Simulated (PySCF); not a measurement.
Input

```
{"job": {"kind": "nmr", "xc": "PBE0", "basis": "pcSseg-1", "pop": false}, "charge": 0, "multiplicity": 1}
C      2.107188     0.835367     0.363027
C      2.098587    -0.442133     0.018311
Si     0.599963    -1.567946    -0.144751
O     -0.483458    -0.183771    -0.933368
C     -1.312754     0.083529    -0.023419
C     -2.363726     1.119761    -0.207945
S     -1.154846    -0.823589     1.364577
H      1.197862     1.376133     0.575808
H      3.019252     1.405659     0.451200
H      3.040829    -0.936037    -0.174910
H      0.284570    -2.316576    -1.360805
H      0.876490    -2.645430     0.834581
H     -3.307963     0.628248    -0.445489
H     -2.097383     1.783145    -1.028201
H     -2.504613     1.683641     0.711383
```

Launched as:

```sh
OMP_NUM_THREADS=1 python ens_run.py task.json out
```

Geometry: GFN2-xTB.

All numbers below come from PBE0/pcSseg-1, SCF density, gas phase, non-relativistic in PySCF 2.14.0.

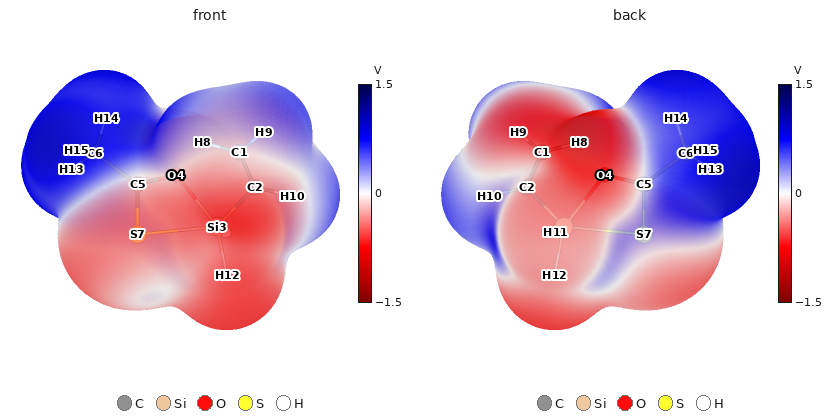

C₄H₈OSSi. The molecular electrostatic potential painted on the density surface at 0.001 e/bohr³, seen from the front and from behind; the colour scale runs from red (negative) to blue (positive).

Q: Which sites attract a positive test charge, and which a negative one?

A: A positive charge is drawn to the negative regions and a negative charge to the positive ones. The most negative region (about −0.9 V) lies over O4, the most positive (about +1.0 V) over H13 and H15.

Q: How polar is the molecule by this calculation?

A: Its dipole moment is 2.47 D.

Run time: the PBE0/pcSseg-1 NMR shielding run behind this (15 atoms in its input) took 41 s of wall time on one thread of Arm Neoverse N1, with a peak memory of 0.82 GiB. The host was shared, so the time is rough.
